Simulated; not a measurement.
Atomic curium (Cm); electrons: [Rn] 5f7 6d1 7s2 (high spin). The calculation used the in-house radial solver at this level: scalar-relativistic Kohn-Sham, BLYP, spin-polarised, spherical densities, point nucleus.

```
Z 96
configuration [Rn] 5f7 6d1 7s2
relativity scalar-relativistic
functional b88,lyp
spin polarised
nucleus point
c 137.035999084
```

The run was one of a batch (task.json lists them), launched with:
```bash
python run_ks.py task.json out
```

Wanted: the radial probability densities P² of 6p up and 6d up.

6p up: outer maximum at 1.48 bohr, ⟨r⟩ = 1.67 bohr, 4 nodes, eigenvalue −26.7 eV; 6d up: outer maximum at 2.22 bohr, ⟨r⟩ = 3.09 bohr, 3 nodes, eigenvalue −2.22 eV.

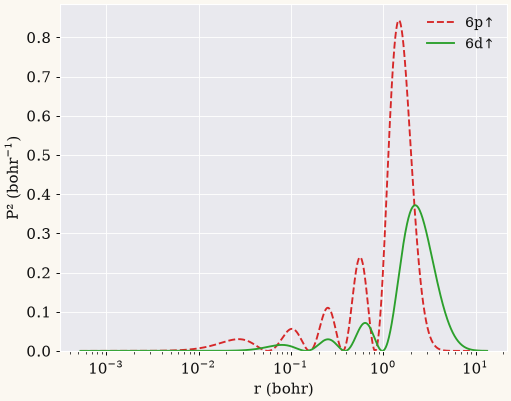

Time and hardware: the run behind this needed 0.51 s of wall time on one thread of Arm Neoverse N1. The host was shared, so the time is rough.
